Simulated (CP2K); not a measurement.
# Ketene: O 1s absorption

Ketene (C₂H₂O) as a free molecule: its O 1s excitations, computed by linear-response time-dependent DFT in CP2K (PBE with 45 % exact exchange, aug-cc-pVTZ basis) at a relaxed geometry; the core level is corrected by the GW2X method. Each line is drawn as a Gaussian of 0.6 eV full width. The dashed line marks the ionisation threshold.

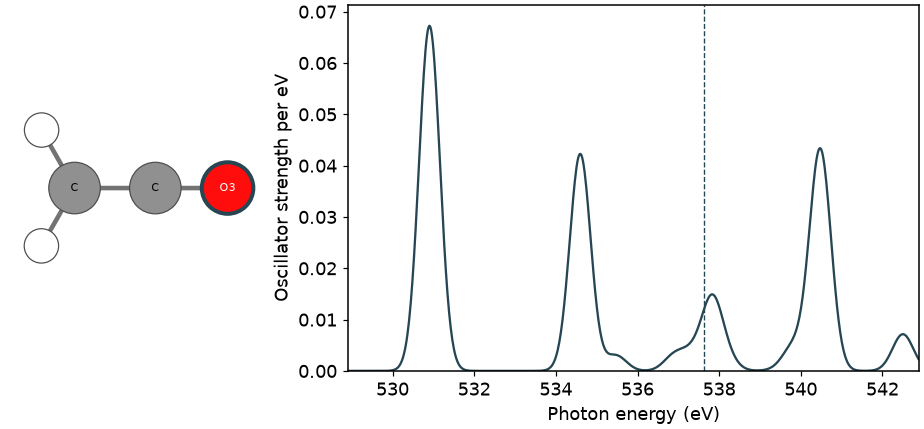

The first maximum lies at 530.9 eV, 6.7 eV below the threshold at 537.6 eV. Vibrations and relativity are left out; lines and thresholds can be off by up to about 3 eV. Lines above the threshold stand for a continuum and depend on the basis set.

Measured cost: 22 s on 2 threads of Arm Neoverse V1, shared host (CP2K, core-level spectrum, PBEh(45%), all-electron, C2H2O, 5 atoms, basis aug-cc-pVTZ).
